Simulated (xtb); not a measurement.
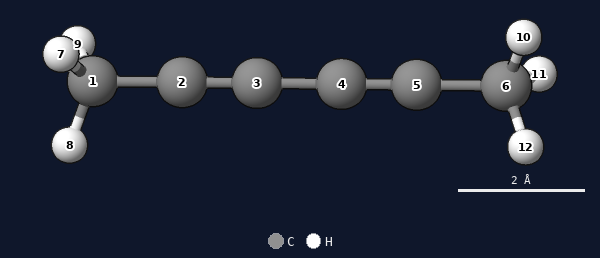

*The starting structure (ball-and-stick view, seen at an oblique angle; atoms are numbered from 1 in the order of the input).*

## Molecular dynamics of C6H6

C6H6, computed with GFN2-xTB (xtb 6.7.1 later snapshot).

The geometry was optimised with GFN2-xTB.

**Input file (struc.xyz)**
```
12

C     -0.769494    -1.789046     2.699751
C     -0.435693    -1.013295     1.529902
C     -0.156918    -0.364219     0.552004
C      0.157088     0.366323    -0.550547
C      0.436018     1.014219    -1.529202
C      0.769443     1.788599    -2.700061
H      0.080677    -2.404599     2.996550
H     -1.618661    -2.440168     2.488174
H     -1.030674    -1.127357     3.526613
H      1.849407     1.928667    -2.762085
H      0.289772     2.767025    -2.651647
H      0.429034     1.273819    -3.599460
```

**File detailed.inp**
```
$md
   temp=500
   time=0.2
   step=1
   dump=20
   hmass=1
   shake=0
   nvt=false
$end
```

Run on 1 thread of Arm Neoverse V2, 24 GiB of memory available, shared host.

Launch command:
```bash
xtb struc.xyz --md --input detailed.inp > xtb.out
```

**The program's output**
```
* xtb version 6.7.1
   ID    Z sym.   atoms
    1    6 C      1-6
    2    1 H      7-12

           -------------------------------------------------
          |                Calculation Setup                |
           -------------------------------------------------

          program call               : xtb struc.xyz --md --input detailed.inp
          coordinate file            : struc.xyz
          omp threads                :                     1

           -------------------------------------------------
          |                 G F N 2 - x T B                 |
           -------------------------------------------------

      * Hamiltonian:
        H0-scaling (s, p, d)           1.850000    2.230000    2.230000
        zeta-weighting                 0.500000
      * Dispersion:
        s8                             2.700000
        a1                             0.520000
        a2                             5.000000
        s9                             5.000000
      * Repulsion:
        kExp                           1.500000    1.000000
        rExp                           1.000000
      * Coulomb:
        alpha                          2.000000
        third order                    shell-resolved
        anisotropic                    true
        a3                             3.000000
        a5                             4.000000
        cn-shift                       1.200000
        cn-exp                         4.000000
        max-rad                        5.000000

          ...................................................
          :                      SETUP                      :
          :.................................................:
          :  # basis functions                  30          :
          :  # atomic orbitals                  30          :
          :  # shells                           18          :
          :  # electrons                        30          :
          :  max. iterations                   250          :
          :  Hamiltonian                  GFN2-xTB          :
          :  restarted?                      false          :
          :  GBSA solvation                  false          :
          :  PC potential                    false          :
          :  electronic temp.          300.0000000     K    :
          :  accuracy                    1.0000000          :
          :  -> integral cutoff          0.2500000E+02      :
          :  -> integral neglect         0.1000000E-07      :
          :  -> SCF convergence          0.1000000E-05 Eh   :
          :  -> wf. convergence          0.1000000E-03 e    :
          :  Broyden damping             0.4000000          :
          :  net charge                          0          :
          :  unpaired electrons                  0          :
          ...................................................

 iter      E             dE          RMSdq      gap      omega  full diag
   1    -16.1689594 -0.161690E+02  0.624E+00    4.79       0.0  T
   2    -16.1711707 -0.221123E-02  0.383E+00    4.77       1.0  T
   3    -16.0687903  0.102380E+00  0.290E+00    4.89       1.0  T
   4    -16.1852901 -0.116500E+00  0.192E-01    4.73       1.0  T
   5    -16.1853472 -0.570948E-04  0.686E-02    4.73       1.0  T
   6    -16.1853563 -0.912961E-05  0.238E-02    4.73       1.2  T
   7    -16.1853563  0.241253E-07  0.595E-03    4.73       4.8  T
   8    -16.1853564 -0.146988E-06  0.165E-03    4.73      17.5  T
   9    -16.1853565 -0.295167E-07  0.361E-04    4.73      79.9  T
  10    -16.1853565  0.142641E-10  0.990E-05    4.73     291.5  T

   *** convergence criteria satisfied after 10 iterations ***

         #    Occupation            Energy/Eh            Energy/eV
      -------------------------------------------------------------
         1        2.0000           -0.6104176             -16.6103
       ...           ...                  ...                  ...
         9        2.0000           -0.4870306             -13.2528
        10        2.0000           -0.4870291             -13.2527
        11        2.0000           -0.4663587             -12.6903
        12        2.0000           -0.4319353             -11.7536
        13        2.0000           -0.4319349             -11.7535
        14        2.0000           -0.3696079             -10.0575
        15        2.0000           -0.3696075             -10.0575 (HOMO)
        16                         -0.1956617              -5.3242 (LUMO)
        17                         -0.1956613              -5.3242
        18                         -0.0434258              -1.1817
        19                         -0.0434246              -1.1816
        20                          0.0431077               1.1730
       ...                                ...                  ...
        30                          1.6598250              45.1661
      -------------------------------------------------------------
                  HL-Gap            0.1739458 Eh            4.7333 eV
             Fermi-level           -0.2826346 Eh           -7.6909 eV

 SCC (total)                   0 d,  0 h,  0 min,  0.004 sec
 SCC setup                      ...        0 min,  0.000 sec (  1.486%)
 Dispersion                     ...        0 min,  0.000 sec (  1.290%)
 classical contributions        ...        0 min,  0.000 sec (  0.181%)
 integral evaluation            ...        0 min,  0.000 sec ( 12.805%)
 iterations                     ...        0 min,  0.002 sec ( 54.449%)
 molecular gradient             ...        0 min,  0.001 sec ( 27.460%)
 printout                       ...        0 min,  0.000 sec (  2.076%)

         :::::::::::::::::::::::::::::::::::::::::::::::::::::
         ::                     SUMMARY                     ::
         :::::::::::::::::::::::::::::::::::::::::::::::::::::
         :: total energy             -15.781545195449 Eh    ::
         :: gradient norm              0.000062936451 Eh/a0 ::
         :: HOMO-LUMO gap              4.733307280603 eV    ::
         ::.................................................::
         :: SCC energy               -16.185397938499 Eh    ::
         :: -> isotropic ES            0.003100059970 Eh    ::
         :: -> anisotropic ES          0.001970555209 Eh    ::
         :: -> anisotropic XC          0.016118028593 Eh    ::
         :: -> dispersion             -0.005568914099 Eh    ::
         :: repulsion energy           0.403852743050 Eh    ::
         :: add. restraining           0.000000000000 Eh    ::
         :: total charge               0.000000000000 e     ::
         :::::::::::::::::::::::::::::::::::::::::::::::::::::

           -------------------------------------------------
          |                Property Printout                |
           -------------------------------------------------

    * Orbital Energies and Occupations

         #    Occupation            Energy/Eh            Energy/eV
      -------------------------------------------------------------
         1        2.0000           -0.6104176             -16.6103
       ...           ...                  ...                  ...
         3        2.0000           -0.5982749             -16.2799
         4        2.0000           -0.5859205             -15.9437
         5        2.0000           -0.5384639             -14.6523
         6        2.0000           -0.4929416             -13.4136
         7        2.0000           -0.4897679             -13.3273
         8        2.0000           -0.4897666             -13.3272
         9        2.0000           -0.4870306             -13.2528
        10        2.0000           -0.4870291             -13.2527
        11        2.0000           -0.4663587             -12.6903
        12        2.0000           -0.4319353             -11.7536
        13        2.0000           -0.4319349             -11.7535
        14        2.0000           -0.3696079             -10.0575
        15        2.0000           -0.3696075             -10.0575 (HOMO)
        16                         -0.1956617              -5.3242 (LUMO)
        17                         -0.1956613              -5.3242
        18                         -0.0434258              -1.1817
        19                         -0.0434246              -1.1816
        20                          0.0431077               1.1730
        21                          0.1557881               4.2392
        22                          0.1743114               4.7433
        23                          0.2009633               5.4685
        24                          0.2307743               6.2797
        25                          0.2307996               6.2804
        26                          0.2354951               6.4081
       ...                                ...                  ...
        30                          1.6598250              45.1661
      -------------------------------------------------------------
                  HL-Gap            0.1739458 Eh            4.7333 eV
             Fermi-level           -0.2826346 Eh           -7.6909 eV

     #   Z          covCN         q      C6AA      α(0)
     1   6          3.753    -0.083    22.146     6.711
     2   6          1.961    -0.040    32.156     9.157
     3   6          1.963    -0.031    31.904     9.122
     4   6          1.963    -0.031    31.904     9.122
     5   6          1.961    -0.040    32.156     9.158
     6   6          3.753    -0.083    22.146     6.711
     7   1          0.924     0.052     2.300     2.372
     8   1          0.924     0.052     2.300     2.372
     9   1          0.924     0.052     2.300     2.372
    10   1          0.924     0.052     2.300     2.372
    11   1          0.924     0.052     2.300     2.372
    12   1          0.924     0.052     2.300     2.372

 Mol. C6AA /au·bohr⁶  :       1689.427676
 Mol. C8AA /au·bohr⁸  :      41518.201595
 Mol. α(0) /au        :         64.208588

Wiberg/Mayer (AO) data.
largest (>0.10) Wiberg bond orders for each atom

 ---------------------------------------------------------------------------
     #   Z sym  total        # sym  WBO       # sym  WBO       # sym  WBO
 ---------------------------------------------------------------------------
     1   6      3.997 --     2      1.075     7      0.962     9      0.962
                             8      0.962
     2   6      3.962 --     3      2.649     1      1.075     5      0.219
     3   6      3.981 --     2      2.649     4      1.220
     4   6      3.981 --     5      2.649     3      1.220
     5   6      3.962 --     4      2.649     6      1.075     2      0.219
     6   6      3.997 --     5      1.075    11      0.962    10      0.962
                            12      0.962
     7   1      0.991 --     1      0.962
     8   1      0.991 --     1      0.962
     9   1      0.991 --     1      0.962
    10   1      0.991 --     6      0.962
    11   1      0.991 --     6      0.962
    12   1      0.991 --     6      0.962
 ---------------------------------------------------------------------------

Topologies differ in total number of bonds
Writing topology from bond orders to xtbtopo.mol

molecular dipole:
                 x           y           z       tot (Debye)
 q only:       -0.000      -0.000      -0.000
   full:       -0.000      -0.000      -0.000       0.002
molecular quadrupole (traceless):
                xx          xy          yy          xz          yz          zz
 q only:       -2.891       1.283      -0.461      -1.936      -4.501       3.351
  q+dip:       -5.684       2.523      -0.905      -3.807      -8.851       6.589
   full:       -4.080       1.810      -0.650      -2.732      -6.352       4.730

           -------------------------------------------------
          | TOTAL ENERGY              -15.781545195449 Eh   |
          | GRADIENT NORM               0.000062936451 Eh/α |
          | HOMO-LUMO GAP               4.733307280603 eV   |
           -------------------------------------------------
           -------------------------------------------------
          |               Molecular Dynamics                |
           -------------------------------------------------
 trajectories on xtb.trj or xtb.trj.<n>

 MD time /ps        :    0.20
 dt /fs             :    1.00
 SCC accuracy       :    2.00
 temperature /K     :  500.00
 max steps          :   200
 block length (av.) :  5000
 dumpstep(trj) /fs  :   20.00    20
 dumpstep(coords)/fs: 1000.00  1000
 H atoms mass (amu) :     1
 # deg. of freedom  :    36
 SHAKE off
         time (ps)    <Epot>      Ekin   <T>   T     Etot       error
      0    0.00      0.00000   0.1425    0.    0.   -15.63904    0.0000
 average properties
 Epot               :  -15.645601656411060
 Epot (accurate SCC):  -15.718855539631306
 Ekin               :   6.2208461350327100E-002
 Etot               :  -15.583393195060731
 T                  :   1091.3276078598592
 normal exit of md()

------------------------------------------------------------------------
------------------------------------------------------------------------
 total:
 *  cpu-time:     0 d,  0 h,  0 min,  0.583 sec
 * ratio c/w:     1.000 speedup
 SCF:
 *  cpu-time:     0 d,  0 h,  0 min,  0.004 sec
 * ratio c/w:     1.000 speedup
 MD:
 *  cpu-time:     0 d,  0 h,  0 min,  0.574 sec
 * ratio c/w:     1.000 speedup
```

**Standard error**
```
normal termination of xtb
```

**Trajectory as extended XYZ (Å, eV, eV/Å), 10 frames, from step=0 to step=9**
```
12
Properties=species:S:1:pos:R:3 step=0 time_fs=0.0 energy=-429.43772
C    -0.7695   -1.7891    2.6997
C    -0.4357   -1.0133    1.5299
C    -0.1569   -0.3642    0.5520
C     0.1571    0.3663   -0.5505
C     0.4360    1.0142   -1.5292
C     0.7694    1.7886   -2.7001
H     0.0807   -2.4046    2.9966
H    -1.6187   -2.4402    2.4882
H    -1.0307   -1.1274    3.5266
H     1.8494    1.9287   -2.7621
H     0.2898    2.7670   -2.6517
H     0.4290    1.2738   -3.5995
12
Properties=species:S:1:pos:R:3 step=1 time_fs=20.0 energy=-427.71780
C    -0.7368   -1.6881    2.7598
C    -0.5623   -1.1791    1.3193
C    -0.0245   -0.3789    0.5990
C     0.2483    0.3854   -0.4670
C     0.1842    0.9621   -1.5510
C     0.8475    1.8501   -2.6754
H     0.2116   -1.8508    3.0390
H    -1.2701   -2.5371    2.6662
H    -1.3494   -1.1095    3.4666
H     1.8787    1.4170   -3.1096
H     0.8131    2.8449   -2.4514
H     0.2441    1.6467   -3.4922
12
Properties=species:S:1:pos:R:3 step=2 time_fs=40.0 energy=-427.51160
C    -0.6877   -1.6988    2.6827
C    -0.5380   -1.1207    1.3578
C    -0.0708   -0.3891    0.4933
C     0.2138    0.3346   -0.5323
C     0.3458    0.9996   -1.4862
C     0.7137    1.7865   -2.5883
H     0.1079   -1.1826    3.4342
H    -1.0401   -2.7170    3.0418
H    -1.6688   -1.0207    2.8872
H     1.4753    1.0584   -3.1147
H     1.2171    2.5888   -2.0095
H     0.1931    2.1585   -3.4274
12
Properties=species:S:1:pos:R:3 step=3 time_fs=60.0 energy=-427.47514
C    -0.8510   -1.6603    2.7848
C    -0.3552   -1.1194    1.5388
C    -0.2133   -0.5325    0.5185
C     0.1312    0.2496   -0.6786
C     0.4711    1.0900   -1.5109
C     0.8289    1.8929   -2.7033
H    -0.2484   -1.1911    3.7438
H    -0.2773   -2.7437    2.5805
H    -1.8288   -1.7958    3.2225
H     0.8965    1.3487   -3.5617
H     1.5822    2.7769   -2.6291
H    -0.2591    2.3904   -2.8101
12
Properties=species:S:1:pos:R:3 step=4 time_fs=80.0 energy=-428.64929
C    -0.7644   -1.7372    2.7828
C    -0.3652   -0.9420    1.5688
C    -0.2393   -0.5186    0.4473
C     0.1180    0.2359   -0.6955
C     0.5724    1.0077   -1.5262
C     0.7182    1.8860   -2.6189
H    -0.9690   -1.1460    3.6189
H    -0.2216   -2.6425    3.0680
H    -1.7625   -1.9249    2.4987
H     0.6165    1.3699   -3.5489
H     1.8098    2.1614   -2.6394
H     0.0557    2.8307   -2.5602
12
Properties=species:S:1:pos:R:3 step=5 time_fs=100.0 energy=-428.61595
C    -0.7582   -1.6838    2.6364
C    -0.4509   -0.8985    1.5463
C    -0.1343   -0.4519    0.4555
C     0.1473    0.2596   -0.5904
C     0.4591    0.8244   -1.5649
C     0.7301    1.8825   -2.5138
H    -1.0842   -1.0560    3.3820
H     0.1284   -2.0908    3.0185
H    -1.4799   -2.4705    2.3950
H     0.2120    1.6754   -3.5252
H     1.7221    1.7321   -2.8127
H     0.5886    2.8505   -2.1499
12
Properties=species:S:1:pos:R:3 step=6 time_fs=120.0 energy=-427.45077
C    -0.8334   -1.8095    2.8063
C    -0.5173   -0.9093    1.5442
C    -0.0993   -0.4685    0.5436
C     0.2016    0.3036   -0.5783
C     0.3677    0.8645   -1.6873
C     0.8518    1.9445   -2.6922
H    -1.5175   -1.3694    3.6391
H     0.2777   -1.8061    3.3012
H    -0.9112   -2.9283    2.4959
H    -0.1030    2.2553   -3.3604
H     1.6592    1.9046   -3.4059
H     0.9461    2.6698   -1.9683
12
Properties=species:S:1:pos:R:3 step=7 time_fs=140.0 energy=-427.63757
C    -0.7119   -1.6995    2.7517
C    -0.4960   -1.0894    1.4694
C    -0.1640   -0.3423    0.5352
C     0.1938    0.2779   -0.6078
C     0.4184    0.9765   -1.5684
C     0.7674    1.8624   -2.5890
H    -1.9104   -1.3771    2.7300
H    -0.3241   -1.6443    3.8198
H    -0.5588   -2.8033    2.4483
H    -0.0732    2.3013   -3.1535
H     1.1503    0.9485   -3.3114
H     1.6281    2.5773   -2.4905
12
Properties=species:S:1:pos:R:3 step=8 time_fs=160.0 energy=-427.70205
C    -0.8239   -1.7567    2.6234
C    -0.2938   -1.1389    1.4847
C    -0.2562   -0.3364    0.5644
C     0.1218    0.3033   -0.6407
C     0.5036    1.2067   -1.3387
C     0.7370    1.6742   -2.6906
H    -1.8719   -1.7510    2.7781
H    -0.4378   -0.9246    3.1547
H    -0.2079   -2.4893    3.0196
H     0.1413    2.4878   -2.7243
H     0.6740    0.9803   -3.6008
H     1.8438    2.1000   -2.7202
12
Properties=species:S:1:pos:R:3 step=9 time_fs=180.0 energy=-428.36671
C    -0.8031   -1.7299    2.7156
C    -0.3096   -1.1636    1.4312
C    -0.2244   -0.4211    0.5362
C     0.0794    0.4618   -0.5121
C     0.5502    1.2079   -1.4014
C     0.7467    1.6881   -2.7380
H    -1.5490   -2.3129    2.3182
H    -1.2163   -1.1446    3.5048
H    -0.1308   -2.4702    3.0589
H     0.4625    2.7230   -2.8785
H     0.1827    1.0806   -3.3892
H     1.7851    1.4343   -3.0578
```

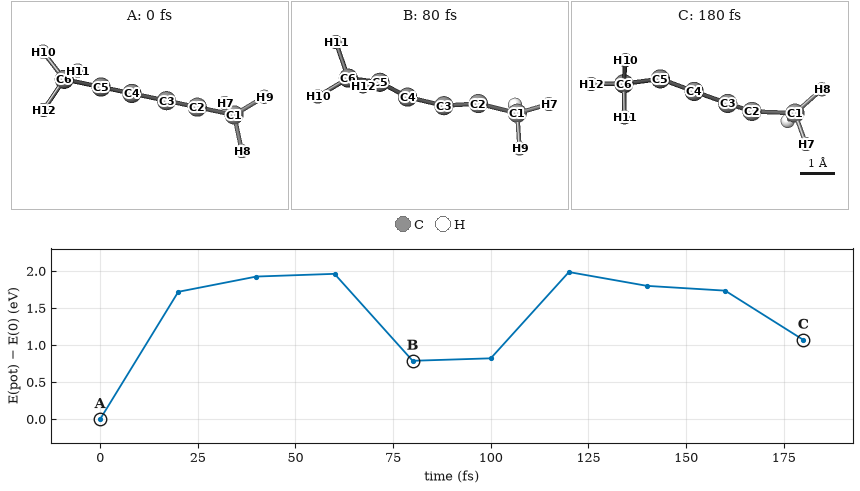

*Frames of the molecular dynamics (ball-and-stick, seen at a tilt) above the curves, on which the letters mark them.*

The trajectory kept here has 10 frames over 180 fs. The potential energy ends 1.071 eV above its first value. After an unweighted best fit of the last frame on the first, the root-mean-square displacement is 0.82 Å.

**Results in brief**

- outcome: finished
- trajectory: 10 frames kept, 180 fs
- electrons treated: 30
- potential energy (first step): −15.781545 hartree
- dispersion energy (first step): −0.005569 hartree
- basis functions (first step): 30
- wall time: 0.59 s
- peak memory: 0.072 GiB

Settings chosen away from the usual ones: method = gfn2-xtb; task = md; geo = {"prev": "A"}; x = {"md_temperature": 500, "md_time": 0.2, "time_step": 1, "md_dump": 20, "hydrogen_mass": 1, "shake": 0, "nvt": "false"}. So short a trajectory is not equilibrated.
